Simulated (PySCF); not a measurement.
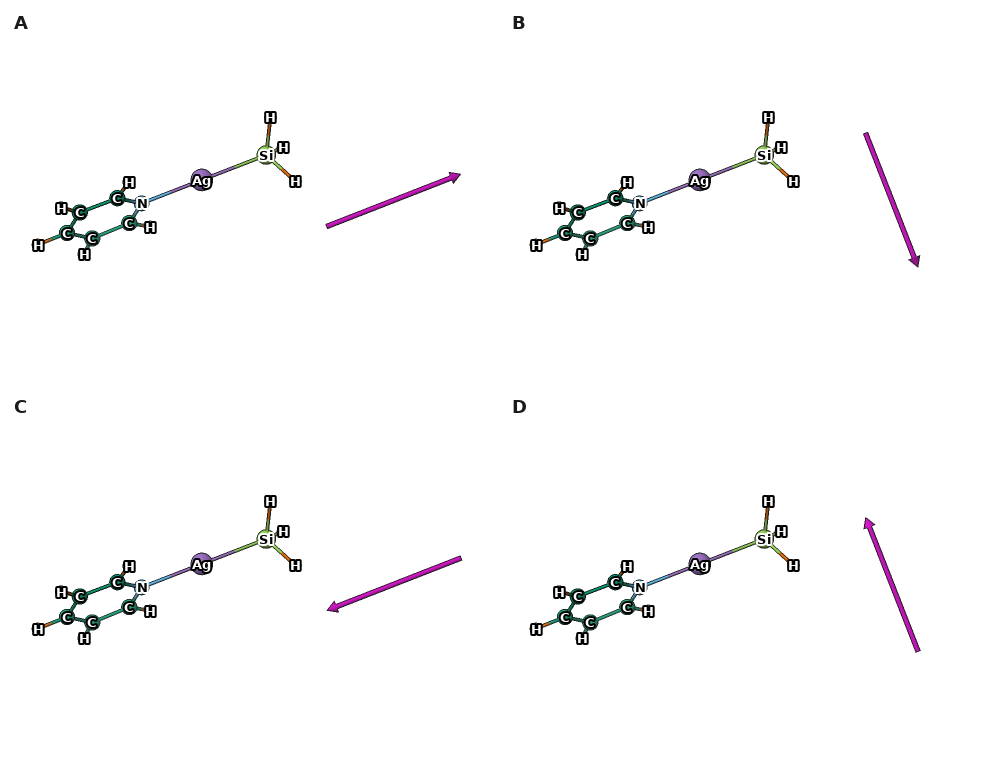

The same molecule four times, each with an arrow. The species is neutral and a spin singlet. The geometry was computed by an optimisation with PBE0-D3(BJ)/def2-SVP. No frequency run is at hand to confirm it as a minimum. Method: CAM-B3LYP/def2-SVPD, gas phase, core potentials on Ag (PySCF 2.14.0).

### Which arrow points along the dipole moment, from the negative to the positive end?

C. The dipole moment is 9.80 D.

The TDDFT CAM-B3LYP/def2-SVPD run behind this (16 atoms in its input) needed 3.5 min (wall time) on one thread of Arm Neoverse V1, with a peak memory of 1.5 GiB. The host was shared with other jobs, which can slow a run.
